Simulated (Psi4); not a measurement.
**A workflow on SF (Monosulfur monofluoride)**

We compute a geometry optimisation (doublet SF, UPBE-D3(BJ)/6-31G), then the energy (singlet SF+, PBE-D3(BJ)/6-31G), then the energy (singlet SF+, PBE-D3(BJ)/6-31G), then a structure relaxation (singlet SF+, PBE-D3(BJ)/6-31G), then a structure relaxation (singlet SF+, PBE-D3(BJ)/6-31G), then the energy (doublet SF, UPBE-D3(BJ)/6-31G) of FS. 

The calculation is run with Psi4 1.11.

### 1 The molecule

SF: 2 atoms, total charge 0, spin state doublet. SMILES: `F[S]`. All atoms were displaced at random from a relaxed shape. The run starts from this shape.

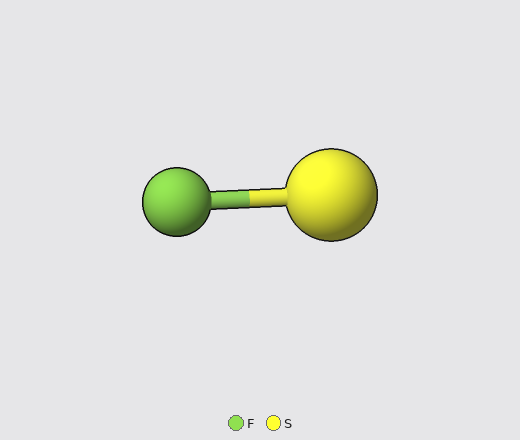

Viewed from a chosen angle; fluorine green, sulfur yellow.

### 2 A geometry optimisation at UPBE-D3(BJ)/6-31G (density fitting) (run 1)

The input, run.py:

```python
import psi4

psi4.set_memory(1600000000)
psi4.set_num_threads(1)
psi4.set_output_file('psi4.out', False)

mol = psi4.geometry("""
0 2
F     -0.020988    -0.006224    -0.039099
S     -0.027948    -0.073873     1.608228
""")

psi4.set_options({
    'reference': 'uks',
})

e_tot = psi4.optimize("pbe-d3bj2b/6-31G")
print(f'pbe-d3bj2b/6-31G energy: {e_tot:.10f} Eh')
mol.save_xyz_file('final.xyz', False)
```

Started as:

```
$ python run.py
```

psi4.out:

```text
Psi4 1.11 release

gradient() will perform analytic gradient computation.

   => Loading Basis Set <=

    Name: 6-31G
    Role: ORBITAL
    Keyword: BASIS

   => PBE-D3(BJ): Empirical Dispersion <=

        s6 =       1.000000
        s8 =       0.787500
        a1 =       0.428900
        a2 =       4.440700

         ---------------------------------------------------------
                                   SCF
                              UKS Reference
                        1 Threads,   1525 MiB Core
         ---------------------------------------------------------

  ==> Geometry <==

    Molecular point group: c2v
    Full point group: C_inf_v

    Geometry (in Angstrom), charge = 0, multiplicity = 2:

       Center              X                  Y                   Z               Mass
    ------------   -----------------  -----------------  -----------------  -----------------
         F            0.000000000000     0.000000000000    -1.034193188529    18.998403162730
         S           -0.000000000000    -0.000000000000     0.614536951224    31.972071174400

  Running in c2v symmetry.

  Rotational constants: A = ************  B =      0.52039  C =      0.52039 [cm^-1]
  Rotational constants: A = ************  B =  15600.87114  C =  15600.87114 [MHz]
  Nuclear repulsion =   46.218308563155873

  Charge       = 0
  Multiplicity = 2
  Electrons    = 25
  Nalpha       = 13
  Nbeta        = 12

  ==> Algorithm <==

  SCF Algorithm Type is DF.
  DIIS enabled.
  MOM disabled.
  Fractional occupation disabled.
  Guess Type is SAD.
  Energy threshold   = 1.00e-08
  Density threshold  = 1.00e-08
  Integral threshold = 1.00e-12

  ==> Primary Basis <==

  Basis Set: 6-31G
    Blend: 6-31G
    Number of shells: 12
    Number of basis functions: 22
    Number of Cartesian functions: 22
    Spherical Harmonics?: false
    Max angular momentum: 1

  ==> DFT Potential <==

   => LibXC <=

    Version 7.1.2

   => Composite Functional: PBE-D3BJ2B <=

    PBE GGA Exchange-Correlation Functional

    Deriv               =              1
    GGA                 =           TRUE
    Meta                =          FALSE

    Exchange Hybrid     =          FALSE
    MP2 Hybrid          =          FALSE

   => Exchange Functionals <=

    1.0000     XC_GGA_X_PBE

   => Correlation Functionals <=

    1.0000     XC_GGA_C_PBE

   => LibXC Density Thresholds  <==

    XC_GGA_C_PBE:  1.00E-12
    XC_GGA_X_PBE:  1.00E-15

   => Molecular Quadrature <=

    Radial Scheme          =       TREUTLER
    Pruning Scheme         =           NONE
    Nuclear Scheme         =       TREUTLER

    Blocking Scheme        =         OCTREE
    BS radius alpha        =              1
    Pruning alpha          =              1
    Radial Points          =             75
    Spherical Points       =            302
    Total Points           =          42492
    Total Blocks           =            384
    Max Points             =            256
    Max Functions          =             22
    Weights Tolerance      =       1.00E-15

   => Loading Basis Set <=

    Name: (6-31G AUX)
    Role: JKFIT
    Keyword: DF_BASIS_SCF

  ==> Integral Setup <==

  DFHelper Memory: AOs need 0.001 GiB; user supplied 1.093 GiB.
  SCF_SUBTYPE=INCORE selected. In-core MEM_DF algorithm will be used.
  Using in-core AOs.

  ==> MemDFJK: Density-Fitted J/K Matrices <==

    J tasked:                   Yes
    K tasked:                    No
    wK tasked:                   No
    Memory [MiB]:              1119
    Algorithm:                 Core
    Schwarz Cutoff:           1E-12
    Mask sparsity (%):       0.4132
    Fitting Condition:        1E-10

   => Auxiliary Basis Set <=

  Basis Set: (6-31G AUX)
    Blend: CC-PVDZ-JKFIT
    Number of shells: 60
    Number of basis functions: 211
    Number of Cartesian functions: 211
    Spherical Harmonics?: false
    Max angular momentum: 3

  Cached 100.0% of DFT collocation blocks in 0.024 [GiB].

  Minimum eigenvalue in the overlap matrix is 1.0465765155E-01.
  Reciprocal condition number of the overlap matrix is 3.8369095982E-02.
    Using symmetric orthogonalization.

  ==> Pre-Iterations <==

  SCF Guess: Superposition of Atomic Densities via on-the-fly atomic UHF (no occupation information).

   -------------------------
    Irrep   Nso     Nmo
   -------------------------
     A1        12      12
     A2         0       0
     B1         5       5
     B2         5       5
   -------------------------
    Total      22      22
   -------------------------

  ==> Iterations <==

                           Total Energy        Delta E     RMS |[F,P]|

   @DF-UKS iter SAD:  -497.43336438394101   -4.97433e+02   0.00000e+00
   @DF-UKS iter   1:  -497.61003356593659   -1.76669e-01   1.55033e-02 DIIS/ADIIS
   @DF-UKS iter   2:  -497.57131890277151    3.87147e-02   2.91368e-02 DIIS/ADIIS
   @DF-UKS iter   3:  -497.62169419525009   -5.03753e-02   7.71198e-03 DIIS/ADIIS
   @DF-UKS iter   4:  -497.62824809328049   -6.55390e-03   1.51760e-03 DIIS/ADIIS
   @DF-UKS iter   5:  -497.62847990009789   -2.31807e-04   5.68698e-05 DIIS
   @DF-UKS iter   6:  -497.62848044465653   -5.44559e-07   2.11210e-05 DIIS
   @DF-UKS iter   7:  -497.62848050095170   -5.62952e-08   1.58990e-06 DIIS
   @DF-UKS iter   8:  -497.62848050149961   -5.47914e-10   5.02547e-07 DIIS
   @DF-UKS iter   9:  -497.62848050152621   -2.66027e-11   1.06647e-07 DIIS
   @DF-UKS iter  10:  -497.62848050152706   -8.52651e-13   1.31154e-08 DIIS
   @DF-UKS iter  11:  -497.62848050152712   -5.68434e-14   3.69445e-10 DIIS
  Energy and wave function converged.

  ==> Post-Iterations <==

[... 7 lines left out ...]
   @S^2 Observed:                7.505107272E-01
[... 34 lines left out ...]
    Final Occupation by Irrep:
[... 11 lines left out ...]
    One-Electron Energy =                -780.5353613724281558
[... 2 lines left out ...]
    Empirical Dispersion Energy =          -0.0004340685549338
[... 25 lines left out ...]
 Dipole X            :          0.0000000           -0.0000000           -0.0000000
[... 72 lines left out ...]
    Weights Tolerance      =       1.00E-15
[... 40 lines left out ...]
	   Step    Total Energy     Delta E     Max Force     RMS Force      Max Disp      RMS Disp   ~
[... 116 lines left out ...]
                           Total Energy        Delta E     RMS |[F,P]|
[... 3 lines left out ...]
   @DF-UKS iter   2:  -497.63319116177308    5.14372e-04   3.40578e-03 DIIS/ADIIS
[... 2 lines left out ...]
   @DF-UKS iter   5:  -497.63407825613592   -5.04393e-07   3.61509e-06 DIIS
[... 2 lines left out ...]
   @DF-UKS iter   8:  -497.63407825875254   -1.26363e-10   3.60442e-08 DIIS
[... 10 lines left out ...]
   @Spin Contamination Metric:   5.850523575E-04
[... 2 lines left out ...]
   @S   Expected:                5.000000000E-01
[... 9 lines left out ...]
  @DF-UKS Final Energy:  -497.63407825875248
[... 5 lines left out ...]
    Two-Electron Energy =                 270.5312776248473483
[... 2 lines left out ...]
    VV10 Nonlocal Energy =                  0.0000000000000000
[... 25 lines left out ...]
 Dipole Y            :          0.0000000            0.0000000            0.0000000
[... 74 lines left out ...]
	                                 ==> Convergence Check <==
[... 8 lines left out ...]
	  Convergence Criteria     1.00e-06 *    3.00e-04 *             o    1.20e-03 *             o
[... 82 lines left out ...]
   @DF-UKS iter   0:  -497.62847965527288   -4.97628e+02   2.94974e-03
[... 2 lines left out ...]
   @DF-UKS iter   3:  -497.63440555055962   -2.05681e-05   4.00717e-04 DIIS/ADIIS
[... 2 lines left out ...]
   @DF-UKS iter   6:  -497.63442044305964   -1.46531e-09   1.03085e-06 DIIS
[... 2 lines left out ...]
   @DF-UKS iter   9:  -497.63442044321999    5.68434e-14   2.03782e-09 DIIS
[... 10 lines left out ...]
   @S^2 Expected:                7.500000000E-01
[... 2 lines left out ...]
   @S   Observed:                5.000000000E-01
[... 12 lines left out ...]
    Nuclear Repulsion Energy =             43.5772437885084045
[... 2 lines left out ...]
    DFT Exchange-Correlation Energy =     -35.8031551662802414
[... 2 lines left out ...]
    Total Energy =                       -497.6344204432199945
[... 25 lines left out ...]
 Dipole Z            :         -0.5779198            1.0519387            0.4740189
[... 75 lines left out ...]
	Measures of convergence in internal coordinates in au.
[... 67 lines left out ...]
    Weights Tolerance      =       1.00E-15
[... 22 lines left out ...]
   @DF-UKS iter   1:  -497.63443714323728   -1.40514e-03   9.12285e-05 DIIS
[... 2 lines left out ...]
   @DF-UKS iter   4:  -497.63443841365370   -8.21857e-07   3.77843e-06 DIIS
[... 2 lines left out ...]
   @DF-UKS iter   7:  -497.63443841509610   -8.46967e-12   5.09600e-08 DIIS
[... 10 lines left out ...]
   @Spin Contamination Metric:   6.239830012E-04
[... 2 lines left out ...]
   @S   Expected:                5.000000000E-01
[... 9 lines left out ...]
  @DF-UKS Final Energy:  -497.63443841509644
[... 5 lines left out ...]
    Two-Electron Energy =                 269.8894803059042147
[... 2 lines left out ...]
    VV10 Nonlocal Energy =                  0.0000000000000000
[... 25 lines left out ...]
 Dipole Y            :          0.0000000           -0.0000000           -0.0000000
[... 74 lines left out ...]
	                                 ==> Convergence Check <==
[... 8 lines left out ...]
	  Convergence Criteria     1.00e-06 *    3.00e-04 *             o    1.20e-03 *             o
[... 82 lines left out ...]
   @DF-UKS iter   0:  -497.63410243680732   -4.97634e+02   1.58910e-04
[... 2 lines left out ...]
   @DF-UKS iter   3:  -497.63443931407210   -3.91567e-08   2.27305e-05 DIIS
[... 2 lines left out ...]
   @DF-UKS iter   6:  -497.63443936121155   -6.82121e-12   5.63118e-08 DIIS
[... 2 lines left out ...]
  Energy and wave function converged.
[... 8 lines left out ...]
   @Spin Contamination Metric:   6.259686009E-04
   @S^2 Expected:                7.500000000E-01
   @S^2 Observed:                7.506259686E-01
   @S   Expected:                5.000000000E-01
   @S   Observed:                5.000000000E-01

    Orbital Energies [Eh]
    ---------------------

    Alpha Occupied:

       1A1   -88.136508     2A1   -24.304166     3A1    -7.759448
       4A1    -5.787566     1B1    -5.783966     1B2    -5.764926
       5A1    -1.095513     6A1    -0.663153     7A1    -0.431272
       2B1    -0.393670     2B2    -0.371459     3B1    -0.273964
       3B2    -0.234243

    Alpha Virtual:

       8A1    -0.139236     9A1     0.230032     4B1     0.292603
      10A1     0.297413     4B2     0.317610     5B1     1.107797
       5B2     1.121875    11A1     1.198282    12A1     1.540632

    Beta Occupied:

       1A1   -88.132265     2A1   -24.299800     3A1    -7.755098
       4A1    -5.784707     1B1    -5.772024     1B2    -5.762203
       5A1    -1.086256     6A1    -0.634250     7A1    -0.421314
       2B1    -0.367745     2B2    -0.366175     3B2    -0.221757

    Beta Virtual:

       3B1    -0.218797     8A1    -0.124430     9A1     0.246499
      10A1     0.305472     4B2     0.324875     4B1     0.325082
       5B1     1.121911     5B2     1.124421    11A1     1.201367
      12A1     1.548219

    Final Occupation by Irrep:
             A1    A2    B1    B2
    DOCC [     7,    0,    2,    3 ]
    SOCC [     0,    0,    1,    0 ]
    NA   [     7,    0,    3,    3 ]
    NB   [     7,    0,    2,    3 ]

  @DF-UKS Final Energy:  -497.63443936121183

   => Energetics <=

    Nuclear Repulsion Energy =             43.4218225511611067
    One-Electron Energy =                -775.1154499042435191
    Two-Electron Energy =                 269.8606989517423926
    DFT Exchange-Correlation Energy =     -35.8010781617843605
    Empirical Dispersion Energy =          -0.0004327980874704
    VV10 Nonlocal Energy =                  0.0000000000000000
    Total Energy =                       -497.6344393612118324

  UHF NO Occupations:
  HONO-2 :    2 B1 1.9999124
  HONO-1 :    7 A1 1.9998149
  HONO-0 :    3 B1 1.0000000
  LUNO+0 :    8 A1 0.0001851
  LUNO+1 :    4 B1 0.0000876
  LUNO+2 :    4 B2 0.0000236
  LUNO+3 :    9 A1 0.0000132

Computation Completed

Properties will be evaluated at   0.000000,   0.000000,   0.000000 [a0]

Properties computed using the SCF density matrix

 Multipole Moments:

 ------------------------------------------------------------------------------------
     Multipole            Electronic (a.u.)      Nuclear  (a.u.)        Total (a.u.)
 ------------------------------------------------------------------------------------

 L = 1.  Multiply by 2.5417464519 to convert [e a0] to [Debye]
 Dipole X            :          0.0000000           -0.0000000           -0.0000000
 Dipole Y            :          0.0000000            0.0000000            0.0000000
 Dipole Z            :         -0.5759689            1.0557040            0.4797351
 Magnitude           :                                                    0.4797351

 ------------------------------------------------------------------------------------

	total time  =          1 seconds =       0.02 minutes

         ------------------------------------------------------------
                                   SCF GRAD
         ------------------------------------------------------------

  ==> Geometry <==

    Molecular point group: c2v
    Full point group: C_inf_v

    Geometry (in Angstrom), charge = 0, multiplicity = 2:

       Center              X                  Y                   Z               Mass
    ------------   -----------------  -----------------  -----------------  -----------------
         F            0.000000000000    -0.000000000000    -1.100798103190    18.998403162730
         S           -0.000000000000     0.000000000000     0.654114838263    31.972071174400

  Nuclear repulsion =   43.421822551161107

   => Molecular Quadrature <=

    Radial Scheme          =       TREUTLER
    Pruning Scheme         =           NONE
    Nuclear Scheme         =       TREUTLER

    Blocking Scheme        =         OCTREE
    BS radius alpha        =              1
    Pruning alpha          =              1
    Radial Points          =             75
    Spherical Points       =            302
    Total Points           =          42522
    Total Blocks           =            385
    Max Points             =            256
    Max Functions          =             22
    Weights Tolerance      =       1.00E-15

  -Total Gradient:
     Atom            X                  Y                   Z
    ------   -----------------  -----------------  -----------------
       1        0.000000000000    -0.000000000000     0.000213507414
       2        0.000000000000    -0.000000000000    -0.000140837724

	total time  =          0 seconds =       0.00 minutes

    			-----------------------------------------

    			 OPTKING 3.0: for geometry optimizations

    			        with contributions from

    			-----------------------------------------

	                            ===> Fragment 1 <==

	 Z (Atomic Numbers)          Masses                          Geom
	       9.000000            18.998403          0.00000000 -0.00000000 -2.08020693
	      16.000000            31.972071         -0.00000000  0.00000000  1.23609790

	 - Coordinate -           - BOHR/RAD -       - ANG/DEG -
	 R(1,2)           =         3.316305           1.754913

	        --- Internal Coordinate Step in ANG or DEG, aJ/ANG or AJ/DEG ---
	-------------------------------------------------------------------------------
	           Coordinate      Previous         Force          Change          New
	           ----------      --------        ------          ------        ------
	               R(1,2)       1.75491        0.00146        0.00029       1.75520
	-------------------------------------------------------------------------------

	                                 ==> Convergence Check <==

	Measures of convergence in internal coordinates in au.

	Criteria marked as inactive (o), active & met (*), and active & unmet ( ).

	----------------------------------------------------------------------------------------------
	   Step    Total Energy     Delta E     Max Force     RMS Force      Max Disp      RMS Disp
	----------------------------------------------------------------------------------------------
	  Convergence Criteria     1.00e-06 *    3.00e-04 *             o    1.20e-03 *             o
	----------------------------------------------------------------------------------------------
	     5    -497.63443936   -9.46e-07 *    1.77e-04 *    1.77e-04 o    5.49e-04 *    5.49e-04 o  ~
	----------------------------------------------------------------------------------------------

Next Geometry in Ang
	Fragment 1 (Ang)

	    F   0.0000000000  -0.0000000000  -1.1009434244
	    S  -0.0000000000   0.0000000000   0.6542601595

    Final optimized geometry and variables:
    Molecular point group: c2v
    Full point group: C_inf_v

    Geometry (in Angstrom), charge = 0, multiplicity = 2:

    F           -0.000000000000    -0.000000000000    -1.100798103190
    S            0.000000000000     0.000000000000     0.654114838263

[set-up sections that repeat, and orbital energies of the middle runs, are left out above]
```

On the terminal:

```text
Optimizer: Optimization complete!
pbe-d3bj2b/6-31G energy: -497.6344393612 Eh
```

It took 16 s on 1 thread of Intel Xeon Platinum 8259CL at 2.50GHz (Skylake/Cascade Lake), shared host; peak memory 0.25 GiB.

Step by step:

```
step  energy from the first frame kept (eV)  largest force (eV/Å)
   0                                 0.0000                3.3393
   1                                -0.1523                0.7215
   2                                -0.1616                0.1625
   3                                -0.1621                0.0398
   4                                -0.1621                0.0110
```

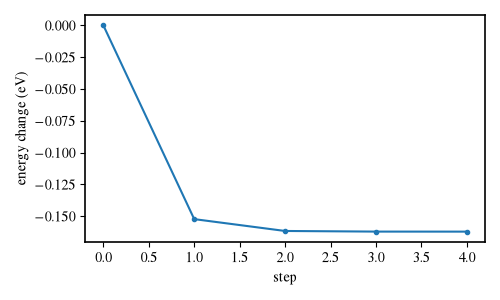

Energy along the run.

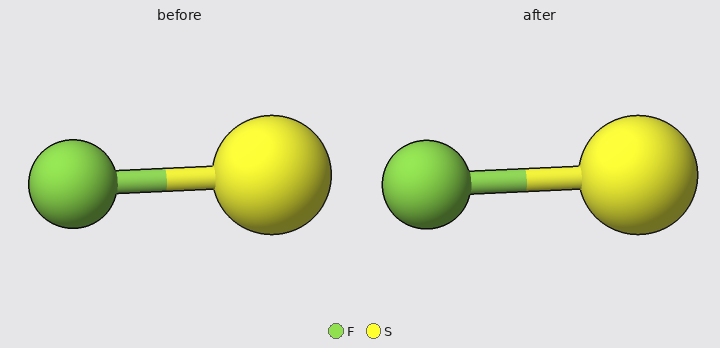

Before and after, at one scale.

After the run. Bond lengths: F1–S2 1.755 Å.

(Part 1 of 4 ends here.)
